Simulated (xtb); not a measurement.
# One shape, several levels: Al2H4Cl2 ((H2Al-mu-Cl)2)

Aim: a comparison of 4 runs (GFN-FF, GFN2-xTB, GFN0-xTB, GFN1-xTB) of Al2H4Cl2 ((H2Al-mu-Cl)2). 

The calculation is run with xtb 6.7.1.

2 further runs of the same task are left out: 2 set aside as unsound or not needed.

## (1) Starting point

Al2H4Cl2 has 8 atoms, charge 0, and is taken as a singlet. Geometry: a GFN2-xTB relaxation, a rough one for these elements and not checked as a minimum.

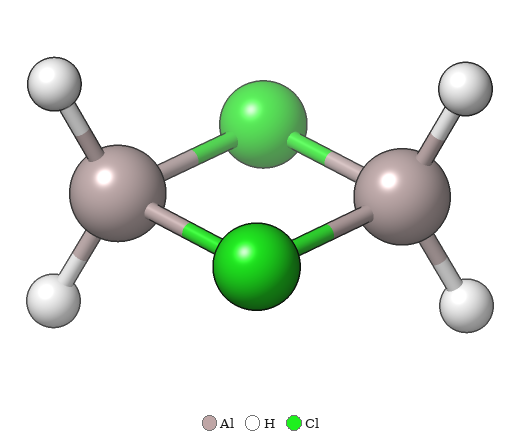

The structure, seen from a chosen angle (aluminium light grey, hydrogen white, chlorine green).

## (2) Energy and forces at GFN-FF (run 1)

The input, xtb.inp:

```
$chrg 0
$spin 0
$end
```

The input, mol.coord:

```
$coord
     -0.249084800487     -1.755895720480     -2.345981600155  al
     -0.727072126450     -0.480047127439     -4.917672088636  h
      0.014418610331     -4.615750545705     -1.877367315771  h
     -2.883929936053     -0.180506639424      0.439588091110  cl
      0.246628156525      1.755064240985      2.346756387867  al
      0.728848469007      0.459335729113      4.907637642914  h
     -0.008352589471      4.620304785665      1.898683426456  h
      2.878506422075      0.197495277285     -0.451644543786  cl
$end
```

On the command line:

```console
$ xtb -I xtb.inp --grad --gfnff -- mol.coord > out.txt 2> xtb.err
```

Standard output:

```text
* xtb version 6.7.1
[...]
         ::                     SUMMARY                     ::
         :::::::::::::::::::::::::::::::::::::::::::::::::::::
         :: total energy              -0.325663477959 Eh    ::
         :: gradient norm              0.029484116814 Eh/a0 ::
         ::.................................................::
         :: bond energy               -0.349447229853 Eh    ::
         :: angle energy               0.003126036226 Eh    ::
         :: torsion energy             0.000513244664 Eh    ::
         :: repulsion energy           0.026830266058 Eh    ::
         :: electrostat energy        -0.002067525195 Eh    ::
         :: dispersion energy         -0.004618222644 Eh    ::
         :: HB energy                  0.000000000000 Eh    ::
         :: XB energy                  0.000000000000 Eh    ::
         :: bonded atm energy         -0.000000047216 Eh    ::
         :: external energy            0.000000000000 Eh    ::
         :: add. restraining           0.000000000000 Eh    ::
         :: total charge              -0.000000000000 e     ::
[...]
molecular dipole:
                 x           y           z       tot (Debye)
 q only:       -0.000       0.001      -0.001       0.003
           -------------------------------------------------
          | TOTAL ENERGY               -0.325663477959 Eh   |
          | GRADIENT NORM               0.029484116814 Eh/α |
           -------------------------------------------------
########################################################################
[WARNING] Runtime exception occurred
-1- gfnff_setup: Could not read topology file.
########################################################################
[...]
```

Standard error:

```text
normal termination of xtb
```

Wall time 0.021 s (1 thread of Intel Xeon 6975P-C (Granite Rapids), shared host).

## (3) Energy and gradient at GFN2-xTB (run 2)

The input, .CHRG:

```
0
```

The input, .UHF:

```
0
```

The input, struc.tmol:

```
$coord
     -0.249084800487     -1.755895720480     -2.345981600155  al
     -0.727072126450     -0.480047127439     -4.917672088636  h
      0.014418610331     -4.615750545705     -1.877367315771  h
     -2.883929936053     -0.180506639424      0.439588091110  cl
      0.246628156525      1.755064240985      2.346756387867  al
      0.728848469007      0.459335729113      4.907637642914  h
     -0.008352589471      4.620304785665      1.898683426456  h
      2.878506422075      0.197495277285     -0.451644543786  cl
$end
```

On the command line:

```console
$ xtb struc.tmol --grad --gfn 2 --json > run.log
```

Standard output:

```text
* xtb version 6.7.1
[...]
          :  # basis functions                  44          :
[...]
          :  # electrons                        24          :
[...]
          :  Hamiltonian                  GFN2-xTB          :
[...]
          :  net charge                          0          :
          :  unpaired electrons                  0          :
[...]
   *** convergence criteria satisfied after 14 iterations ***
[...]
         ::                     SUMMARY                     ::
         :::::::::::::::::::::::::::::::::::::::::::::::::::::
         :: total energy             -13.483122485164 Eh    ::
         :: gradient norm              0.000306094175 Eh/a0 ::
         :: HOMO-LUMO gap              6.022141242841 eV    ::
         ::.................................................::
         :: SCC energy               -13.524881523908 Eh    ::
         :: -> isotropic ES            0.063395061982 Eh    ::
         :: -> anisotropic ES          0.007344176239 Eh    ::
         :: -> anisotropic XC         -0.006478394247 Eh    ::
         :: -> dispersion             -0.007160280305 Eh    ::
         :: repulsion energy           0.041759038745 Eh    ::
         :: add. restraining           0.000000000000 Eh    ::
         :: total charge               0.000000000000 e     ::
         :::::::::::::::::::::::::::::::::::::::::::::::::::::
[...]
        12        2.0000           -0.4148866             -11.2896 (HOMO)
        13                         -0.1935769              -5.2675 (LUMO)
[...]
          | TOTAL ENERGY              -13.483122485164 Eh   |
          | GRADIENT NORM               0.000306094175 Eh/α |
          | HOMO-LUMO GAP               6.022141242841 eV   |
           -------------------------------------------------
[...]
```

Standard error:

```text
normal termination of xtb
```

Wall time 0.034 s (1 thread of Intel Xeon 6975P-C (Granite Rapids), shared host).

Run 3 isn't shown in full; the table further down has it.

## (4) Energy and gradient at GFN1-xTB (run 4)

The input, geom.xyz:

```xyz
8
start
Al    -0.131810    -0.929180    -1.241440
H     -0.384750    -0.254030    -2.602320
H      0.007630    -2.442550    -0.993460
Cl    -1.526110    -0.095520     0.232620
Al     0.130510     0.928740     1.241850
H      0.385690     0.243070     2.597010
H     -0.004420     2.444960     1.004740
Cl     1.523240     0.104510    -0.239000
```

On the command line:

```console
$ xtb --grad --json --gfn 1 -- geom.xyz > out.txt
```

Standard output:

```text
* xtb version 6.7.1
[...]
          :  # basis functions                  48          :
[...]
          :  # electrons                        24          :
[...]
          :  Hamiltonian                  GFN1-xTB          :
[...]
          :  net charge                          0          :
          :  unpaired electrons                  0          :
[...]
   *** convergence criteria satisfied after 9 iterations ***
[...]
         ::                     SUMMARY                     ::
         :::::::::::::::::::::::::::::::::::::::::::::::::::::
         :: total energy             -13.420239130304 Eh    ::
         :: gradient norm              0.039257528466 Eh/a0 ::
         :: HOMO-LUMO gap              7.065506902044 eV    ::
         ::.................................................::
         :: SCC energy               -13.454632775499 Eh    ::
         :: -> electrostatic           0.009939723805 Eh    ::
         :: repulsion energy           0.037754117699 Eh    ::
         :: dispersion energy         -0.003360472504 Eh    ::
         :: halogen bond corr.         0.000000000000 Eh    ::
         :: add. restraining           0.000000000000 Eh    ::
         :: total charge              -0.000000000000 e     ::
         :::::::::::::::::::::::::::::::::::::::::::::::::::::
[...]
        12        2.0000           -0.4402214             -11.9790 (HOMO)
        13                         -0.1805688              -4.9135 (LUMO)
[...]
          | TOTAL ENERGY              -13.420239130304 Eh   |
          | GRADIENT NORM               0.039257528466 Eh/α |
          | HOMO-LUMO GAP               7.065506902044 eV   |
           -------------------------------------------------
[...]
```

Standard error:

```text
normal termination of xtb
```

Run time: 0.034 s. Hardware: 1 thread of Intel Xeon 6975P-C (Granite Rapids), shared host.

## (5) The series

```tsv
run	level	energy (Eh)	dipole moment (D)	dispersion energy (kJ/mol)	largest force (eV/Å)	wall time
1	GFN-FF	-0.325663	0.00	-12.13	0.584	0.021 s
2	GFN2-xTB	-13.483122	0.01	-18.80	0.010	0.034 s
3	GFN0-xTB	-13.709052	0.03	-6.04	0.660	0.03 s
4	GFN1-xTB	-13.420239	0.01	-8.82	0.999	0.034 s
```

## (6) Outcome

| quantity | value |
| --- | --- |
| run 4: total energy | -13.42024 Eh |
| run 4: dipole moment | 0.01 D |
| run 4: HOMO energy | -11.98 eV |
| run 4: LUMO energy | -4.91 eV |
| run 4: HOMO–LUMO gap | 7.07 eV |
| run 4: dispersion energy | -8.82 kJ/mol |
| run 4: largest force on an atom | 0.999 eV/Å |

Over runs 2, 3, 4 the HOMO–LUMO gap runs from 6.02 eV (GFN2-xTB) to 7.07 eV (GFN1-xTB). Force-field and semi-empirical energies have zeros of their own, so their totals don't compare. All runs together took 0.12 s, the longest 0.034 s.
